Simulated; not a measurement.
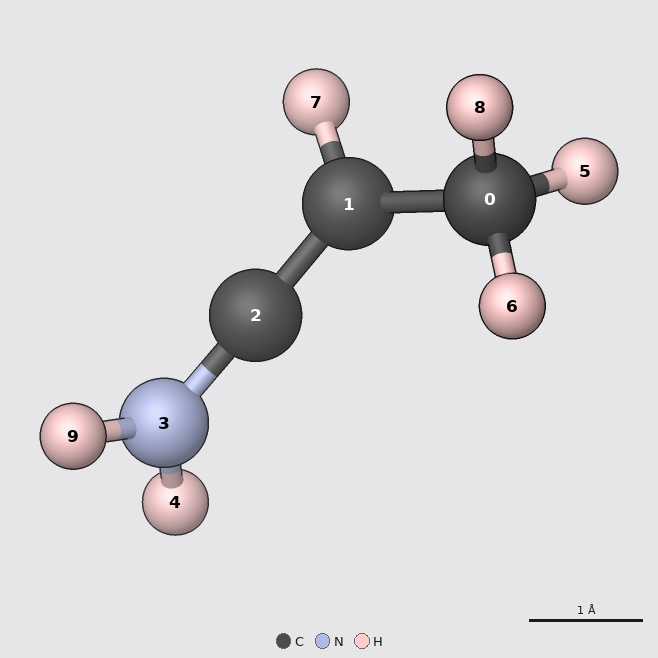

The picture shows the input geometry. Atoms are numbered from 0, in the order of the input.

Input:

```yaml
crystal:
  periodic: [false, false, false]
  atoms:
    - {symbol: C, position_ang: [-0.800666, 0.886542, 0.349805]}
    - {symbol: C, position_ang: [-0.188428, -0.485848, 0.403540]}
    - {symbol: C, position_ang: [0.944572, -0.869253, -0.115961]}
    - {symbol: N, position_ang: [2.047189, -1.254578, -0.611549]}
    - {symbol: H, position_ang: [2.112001, -1.637920, -1.571722]}
    - {symbol: H, position_ang: [-1.805528, 0.808286, -0.113523]}
    - {symbol: H, position_ang: [-0.186186, 1.610085, -0.213754]}
    - {symbol: H, position_ang: [-0.736236, -1.290774, 0.940310]}
    - {symbol: H, position_ang: [-0.945203, 1.249735, 1.388156]}
    - {symbol: H, position_ang: [2.933424, -1.205016, -0.077582]}
basis:
  gaussian: {orbitals: def2-TZVP}
total_charge: 1
hamiltonian: {xc: pbe0, dispersion: d4}
relax: {f_tol: 0.005, max_steps: 200}
```

Command:

```sh
dft run in.yaml --threads 2 --pin off --events-out ev --progress --plain --max-ram 4352MiB
```

Output (its end):

```
mean field -4686.49754664 eV, -172.2256082167 hartree, gradient 7.2e-6 eV, S^2 0.000000; 1 other end points of the search recorded, 0 dependent functions left out
the calculation of the forces begins
reference -4686.49757335 eV, -172.2256091984 hartree; 15, 15 occupied and 145, 145 virtual orbitals, 959 factors
Total energy: -4686.59554938 eV, -172.2292097512 hartree
Atom 0 at    -0.781151     0.869895     0.344111 Å, force    -0.004191     0.000170     0.001768 eV/Å
Atom 1 at    -0.186999    -0.500992     0.412262 Å, force     0.000234     0.001389    -0.002620 eV/Å
Atom 2 at     0.929497    -0.866295    -0.104094 Å, force    -0.000272    -0.001060     0.000698 eV/Å
Atom 3 at     2.019823    -1.230905    -0.605308 Å, force    -0.000068     0.000763     0.000954 eV/Å
Atom 4 at     2.074289    -1.603185    -1.552081 Å, force     0.000461     0.001177    -0.000092 eV/Å
Atom 5 at    -1.761559     0.801713    -0.132343 Å, force    -0.000465    -0.001893    -0.003113 eV/Å
Atom 6 at    -0.155117     1.568010    -0.206693 Å, force     0.000711    -0.001881     0.000935 eV/Å
Atom 7 at    -0.726283    -1.289085     0.942896 Å, force     0.001135    -0.000232     0.000163 eV/Å
Atom 8 at    -0.930495     1.235225     1.362457 Å, force     0.002518     0.003308     0.002109 eV/Å
Atom 9 at     2.892935    -1.173121    -0.083488 Å, force    -0.000063    -0.001743    -0.000802 eV/Å
Dipole moment:     0.523291    -0.353309    -0.188608 e Å
```

Timing: the PBE0-D4/def2-TZVP run behind this (10 atoms in its input) took 29 s on 2 threads of Arm Neoverse V1. The host was shared, and the program was a development build.
